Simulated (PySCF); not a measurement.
**ZnBH3: geometry relaxation**

- system: ZnBH3
- method: RKS PBE0-D4/def2-TZVP, density fitting (PySCF 2.14.0)

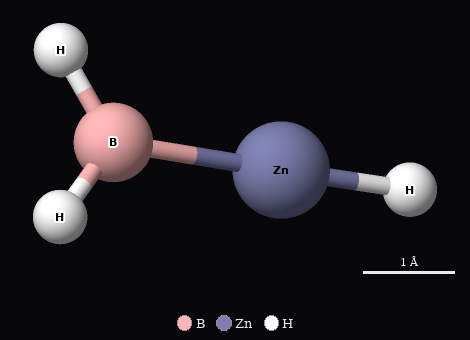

**Figure 1.** The starting structure (ball-and-stick view, seen at a tilt). Sticks mark near contacts. Bond lengths as drawn: B–H 1.17 Å, B–Zn 2.07 Å and H–Zn 1.58 Å.

Input file
```python
import json, numpy as np
from pyscf import gto, scf, dft, mp, cc
EV, BOHR = 27.211386245988, 0.529177210903
mol = gto.M(atom="""
B -0.220260 -0.803010 0.289860
Zn 0.300130 1.074160 -0.397480
H -1.223980 -1.035410 0.848040
H 0.455350 -1.752950 0.170010
H 0.688760 2.517210 -0.910420
""", basis="def2-tzvp", charge=0, spin=0, max_memory=4335, verbose=0)
def mean_field(mol, dm=None):
    mf = dft.RKS(mol, xc="pbe0").density_fit()
    mf.conv_tol = 1e-9; mf.grids.level = 4
    mf.kernel(dm0=dm)
    if not mf.converged: mf = mf.newton().run(mf.mo_coeff, mf.mo_occ)
    assert mf.converged
    return mf
def d4(mol):
    from pyscf.dispersion.dftd4 import DFTD4Dispersion
    real = gto.M(atom=[(mol.atom_pure_symbol(i), mol.atom_coord(i)) for i in range(5)], unit='B', charge=mol.charge, spin=None, basis='def2-svp', verbose=0)
    r = DFTD4Dispersion(real, xc="pbe0", atm=True).get_dispersion(grad=True); return r["energy"], r["gradient"]
def energy_and_gradient(mol, dm=None):
    mf = mean_field(mol, dm); e, g = d4(mol)
    return mf, (mf.e_tot + e) * EV, (mf.nuc_grad_method().kernel()[:5] + g) * EV / BOHR
out = {}
# rational-function steps on a BFGS-updated Hessian; the first Hessian (eV/A^2) comes from GFN2-xTB
H = np.load("h0.npy"); x = mol.atom_coords(unit="A").ravel(); dm = old = None; trust = 0.2; steps = []
for it in range(90):
    mol.set_geom_(x.reshape(-1, 3), unit="A"); mf, e, g = energy_and_gradient(mol, dm); g = g.ravel(); dm = mf.make_rdm1()
    print(f"relax step {it + 1}: E = {e:.6f} eV, largest force component {abs(g).max():.4f} eV/A", flush=True); steps.append([e, x.reshape(-1, 3).tolist(), (-g).reshape(-1, 3).tolist()])
    if abs(g).max() < 0.008: out['converged'] = True; break
    if old is not None:
        s, z = x - old[0], g - old[1]
        if s @ z > 1e-8: H = H + np.outer(z, z) / (s @ z) - np.outer(H @ s, H @ s) / (s @ H @ s)
        trust = max(0.03, trust / 2) if e > old[2] + 1e-4 else min(0.35, trust * 1.3)
    w, V = np.linalg.eigh(H); w = np.maximum(abs(w), 0.08); f = V.T @ g; M = np.diag(np.append(w, 0.0)); M[-1, :-1] = M[:-1, -1] = f
    dx = V @ (-f / (w - np.linalg.eigvalsh(M)[0])); big = np.linalg.norm(dx.reshape(-1, 3), axis=1).max(); dx *= min(1, trust / big)
    old = (x, g, e); x = x + dx
out.update(energy=e, forces=steps[-1][2], positions=steps[-1][1], steps=steps)
out['s2'] = mf.spin_square()[0]; out['nelec'] = mol.nelec
print(f"Total energy {out['energy']:.6f} eV, <S^2> {out['s2']:.4f}")
json.dump(out, open("out.json", "w"), default=float)
```

Hardware: 2 threads of Intel Xeon @ 2.60GHz, 23 GiB of memory available, shared host.

Launched with:
```bash
OMP_NUM_THREADS=2 python run.py
```

The program's output
```
relax step 1: E = -49135.372734 eV, largest force component 0.6503 eV/A
relax step 2: E = -49135.396603 eV, largest force component 0.2256 eV/A
relax step 3: E = -49135.390298 eV, largest force component 0.1327 eV/A
relax step 4: E = -49135.398388 eV, largest force component 0.1063 eV/A
relax step 5: E = -49135.398432 eV, largest force component 0.0843 eV/A
relax step 6: E = -49135.398347 eV, largest force component 0.0531 eV/A
relax step 7: E = -49135.398708 eV, largest force component 0.0754 eV/A
relax step 8: E = -49135.398899 eV, largest force component 0.0122 eV/A
relax step 9: E = -49135.398908 eV, largest force component 0.0007 eV/A
```

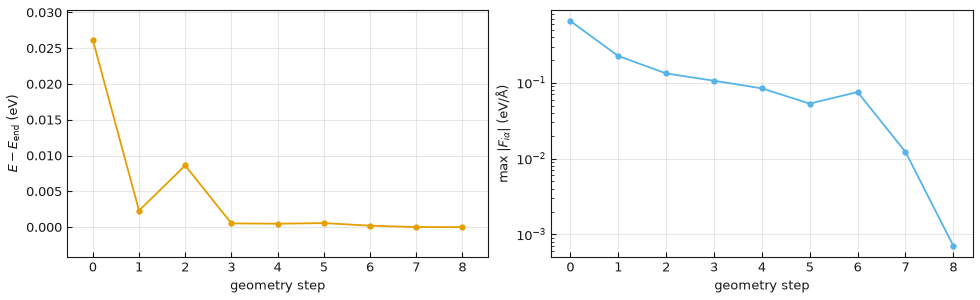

**Figure 2.** Progress of the relaxation, step by step (the first geometry is step 0 here and step 1 in the log).

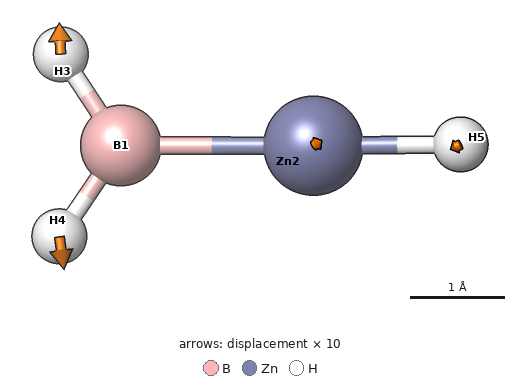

**Figure 3.** The starting structure with the displacements as orange arrows, magnified 10 times (ball-and-stick view, seen at a tilt). The two geometries are laid on each other by the best rigid fit. The atom that moves furthest after the best rigid fit is H4 (0.037 Å). By element the largest moves are H 0.037 Å, Zn 0.012 Å, B 0.003 Å. Among the contacts that change: B1–H3 1.172 → 1.200 Å, Zn2–H5 1.580 → 1.558 Å, B1–Zn2 2.066 → 2.077 Å. Among the angles that change: H3–B1–H4 112.4° → 114.6°. After 8 geometry steps the energy has fallen by 0.026 eV. The largest force component goes from 0.65 to 0.00071 eV/Å. (Atoms are counted from 1 in the order of the input.)

```
Total energy -49135.398908 eV, <S^2> 0.0000
```

Trajectory as extended XYZ (Å, eV, eV/Å), 9 frames, from step=1 to step=9
```
5
Properties=species:S:1:pos:R:3:forces:R:3 step=1 energy=-49135.37273
B    -0.2203   -0.8030    0.2899    0.1354   0.4404  -0.1661
Zn    0.3001    1.0742   -0.3975    0.0765   0.3392  -0.1067
H    -1.2240   -1.0354    0.8480   -0.6503  -0.0203   0.3284
H     0.4553   -1.7530    0.1700    0.4974  -0.5104  -0.1351
H     0.6888    2.5172   -0.9104   -0.0592  -0.2489   0.0794
5
Properties=species:S:1:pos:R:3:forces:R:3 step=2 energy=-49135.39660
B    -0.2243   -0.7989    0.2972   -0.0049   0.0182   0.0023
Zn    0.2909    1.1031   -0.3791   -0.0201  -0.2256   0.0292
H    -1.2567   -1.0412    0.8591   -0.0006   0.0188   0.0006
H     0.4894   -1.7533    0.1464    0.0033   0.0309  -0.0038
H     0.7001    2.4900   -0.9241    0.0223   0.1576  -0.0284
5
Properties=species:S:1:pos:R:3:forces:R:3 step=3 energy=-49135.39030
B    -0.2141   -0.8095    0.2808   -0.0256  -0.1018   0.0184
Zn    0.3272    1.0570   -0.4557   -0.0822   0.0924   0.1256
H    -1.2558   -0.9768    0.8675    0.1327   0.0100  -0.0815
H     0.4760   -1.7911    0.1879   -0.0662   0.0647   0.0075
H     0.6653    2.5198   -0.8817    0.0412  -0.0654  -0.0699
5
Properties=species:S:1:pos:R:3:forces:R:3 step=4 energy=-49135.39839
B    -0.2249   -0.8003    0.2997   -0.0040  -0.0275   0.0125
Zn    0.3002    1.0824   -0.3933    0.0320   0.1063  -0.0597
H    -1.2614   -1.0212    0.8625    0.0047  -0.0040   0.0001
H     0.4862   -1.7578    0.1638   -0.0093   0.0010   0.0059
H     0.6983    2.4959   -0.9342   -0.0235  -0.0758   0.0411
5
Properties=species:S:1:pos:R:3:forces:R:3 step=5 energy=-49135.39843
B    -0.2254   -0.8019    0.2927    0.0043   0.0291  -0.0152
Zn    0.2906    1.0872   -0.4070    0.0036  -0.0843   0.0430
H    -1.2560   -1.0259    0.8630   -0.0225   0.0003   0.0090
H     0.4889   -1.7569    0.1637    0.0120  -0.0076  -0.0063
H     0.6995    2.4961   -0.9145    0.0024   0.0624  -0.0305
5
Properties=species:S:1:pos:R:3:forces:R:3 step=6 energy=-49135.39835
B    -0.2183   -0.8032    0.2953    0.0083   0.0172  -0.0019
Zn    0.3151    1.0850   -0.3924   -0.0528  -0.0531   0.0087
H    -1.2598   -1.0152    0.8526    0.0008   0.0038   0.0016
H     0.4809   -1.7688    0.1628    0.0108  -0.0074  -0.0009
H     0.6791    2.5003   -0.9210    0.0327   0.0394  -0.0077
5
Properties=species:S:1:pos:R:3:forces:R:3 step=7 energy=-49135.39871
B    -0.2246   -0.8023    0.2952   -0.0059  -0.0244   0.0088
Zn    0.2985    1.0818   -0.3997    0.0245   0.0754  -0.0278
H    -1.2607   -1.0210    0.8606    0.0120  -0.0027  -0.0058
H     0.4868   -1.7604    0.1635   -0.0126   0.0073   0.0042
H     0.6964    2.4996   -0.9228   -0.0181  -0.0556   0.0206
5
Properties=species:S:1:pos:R:3:forces:R:3 step=8 energy=-49135.39890
B    -0.2236   -0.8025    0.2940    0.0006   0.0045  -0.0021
Zn    0.2988    1.0845   -0.4007    0.0002  -0.0122   0.0058
H    -1.2588   -1.0219    0.8598   -0.0035   0.0000   0.0015
H     0.4859   -1.7612    0.1626    0.0020  -0.0013  -0.0010
H     0.6934    2.4984   -0.9195    0.0005   0.0091  -0.0043
5
Properties=species:S:1:pos:R:3:forces:R:3 step=9 energy=-49135.39891
B    -0.2234   -0.8027    0.2943    0.0001   0.0000   0.0000
Zn    0.3001    1.0839   -0.3999   -0.0007   0.0003  -0.0003
H    -1.2594   -1.0213    0.8591    0.0002   0.0000   0.0000
H     0.4855   -1.7619    0.1627    0.0000   0.0000   0.0001
H     0.6920    2.4987   -0.9207    0.0004  -0.0002   0.0002
```

Results in brief

```json
{"quantity": "outcome", "value": "converged"}
{"quantity": "total energy", "value": "−49135.3989 eV"}
{"quantity": "largest force (length of the vector) at the end", "value": "0.001 eV/Å"}
{"quantity": "wall time", "value": "35 s (CPU time 64 s)"}
{"quantity": "peak memory", "value": "0.97 GiB"}
```
